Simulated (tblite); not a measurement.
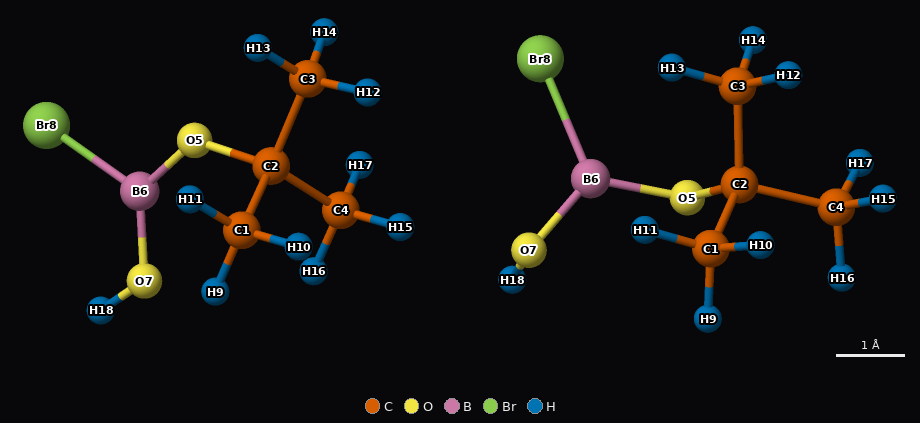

Two geometries of C4H10BBrO2, drawn at one scale. One is the start of a relaxation, the other its converged end. The picture is a ball-and-stick view, seen at a tilt.

Method: GFN2-xTB geometry optimisation, gas phase (tblite). 

> Which one is relaxed?

The left one is the relaxed one. The largest move after the best rigid fit is that of O7, 1.43 Å. Largest moves by element: O 1.43 Å, Br 1.25 Å, H 1.07 Å, C 0.60 Å, B 0.33 Å. Among the contacts that change: O5–B6 1.484 → 1.323 Å, B6–O7 1.463 → 1.347 Å, B6–Br8 2.013 → 1.916 Å, O7–H18 0.995 → 0.957 Å. Bond angles that change, for instance: C2–O5–B6 113.3° → 129.3°, B6–O7–H18 104.6° → 118.7°, O5–B6–Br8 119.9° → 113.7°. Among other motions, groups turn about C2–O5 by about 120°, B6–O7 by about 90°, O5–B6 by about 85°. After 168 geometry steps the energy has fallen by 165.2 kJ/mol. The run took 2.1 s on 1 thread of Arm Neoverse N1, on a shared host.
